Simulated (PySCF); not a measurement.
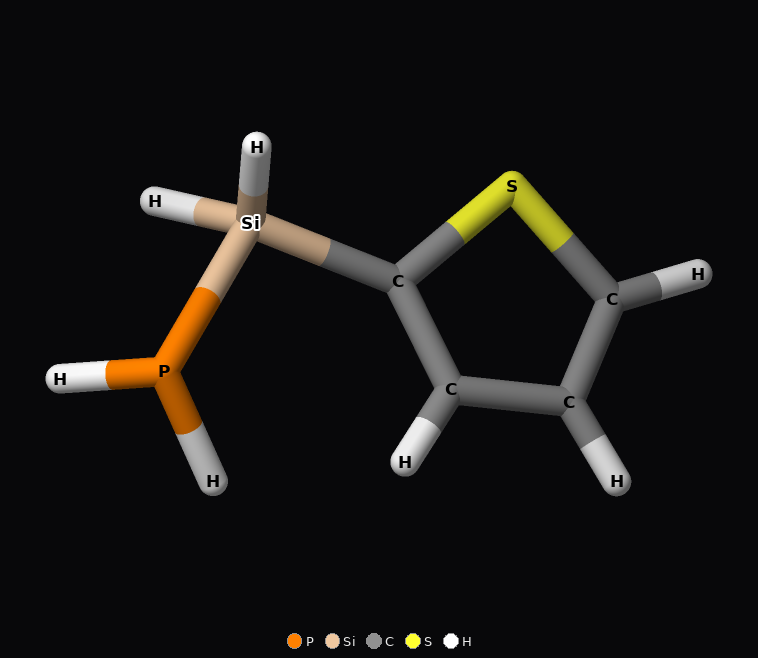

Geometry: a frame of a GFN2-xTB molecular-dynamics simulation, not a minimum. Method: PBE0/pcSseg-1, gas phase (PySCF 2.14.0).

Estimate the dipole moment.

Answer. 2.26 D.

Give the HOMO energy (Kohn–Sham orbital) at this level.

Answer. −6.70 eV.

Estimate the HOMO–LUMO gap.

Answer. 5.23 eV.

The PBE0/pcSseg-1 NMR shielding run behind this (14 atoms in its input) needed 68 s of wall time on one thread (processor not recorded).
